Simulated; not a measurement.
System: C6H3ClTi (SMILES C#[C][Ti]([Cl])([C]#C)[C]#C).

Input

```
crystal:
  periodic: [false, false, false]
  atoms:
    - {symbol: C, position_ang: [-0.507877, 0.438973, 2.894878]}
    - {symbol: C, position_ang: [-0.558813, 0.313629, 1.674944]}
    - {symbol: C, position_ang: [0.558916, 1.515971, -1.111280]}
    - {symbol: C, position_ang: [1.291349, 2.375539, -1.592152]}
    - {symbol: C, position_ang: [0.170198, -1.676435, -0.767690]}
    - {symbol: C, position_ang: [0.665702, -2.766253, -1.038469]}
    - {symbol: Cl, position_ang: [-2.631852, 0.272782, -1.051288]}
    - {symbol: Ti, position_ang: [-0.602972, 0.105402, -0.309353]}
    - {symbol: H, position_ang: [-0.461543, 0.548814, 3.965761]}
    - {symbol: H, position_ang: [1.935589, 3.129510, -2.013447]}
    - {symbol: H, position_ang: [1.102039, -3.722530, -1.275431]}
basis:
  gaussian:
    orbitals: def2-SVPD
hamiltonian:
  xc: {name: PBE0}
output: {forces: true, orbitals: {seedname: orbitals}}
```

Run with:

```sh
dft run input.yaml --threads 2 --pin off --max-ram 6090MiB --events-out events.jsonl --progress --plain --runs-dir runs
```

Geometry: PBE0-D4/def2-SVP.

All numbers below come from an electronic-structure code, isolated molecule in a Gaussian basis; Kohn-Sham density functional theory, functional PBE0.

Predict the electron density and electron localisation function between the atoms.

C–C (1.23 Å): the density is about 2.7 e/Å³ at the midpoint; the ELF peaks at about 0.90 between the atoms; a short, multiple covalent bond.
C–Ti (2.00 Å): the density is about 0.82 e/Å³ at the midpoint; the ELF peaks at about 0.95 in the valence shell of C, 0.6 Å from its nucleus, and is about 0.45 at the midpoint.
C–H (1.08 Å): ρ is about 2 e/Å³ halfway; the ELF climbs to about 1 towards the hydrogen, as it does in any bond to H; an ordinary covalent bond to hydrogen.

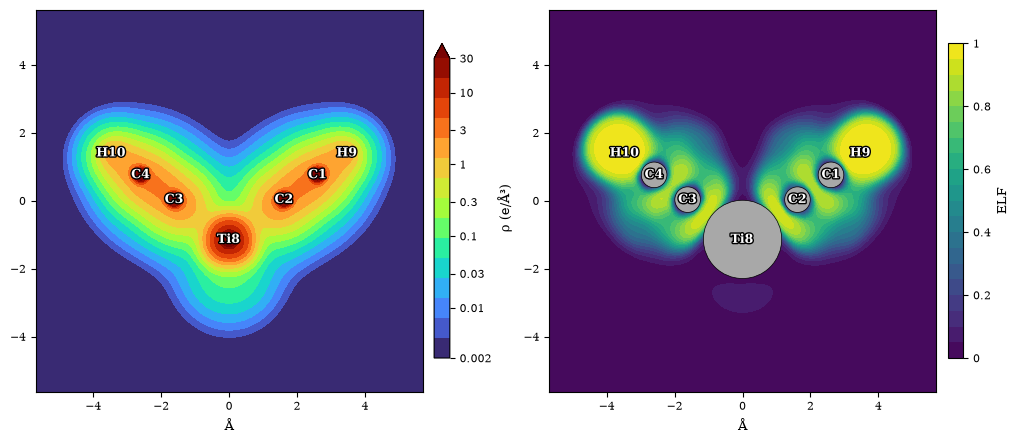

Computed electron density and electron localisation function on the plane of atoms C2, Ti8 and C3, in this order. Grey discs cover the atomic cores in the ELF map. 

The run behind this (11 atoms in its input) needed 14 s (wall time) on 2 threads of Arm Neoverse V2. The host was shared with other jobs. The program was a development build.
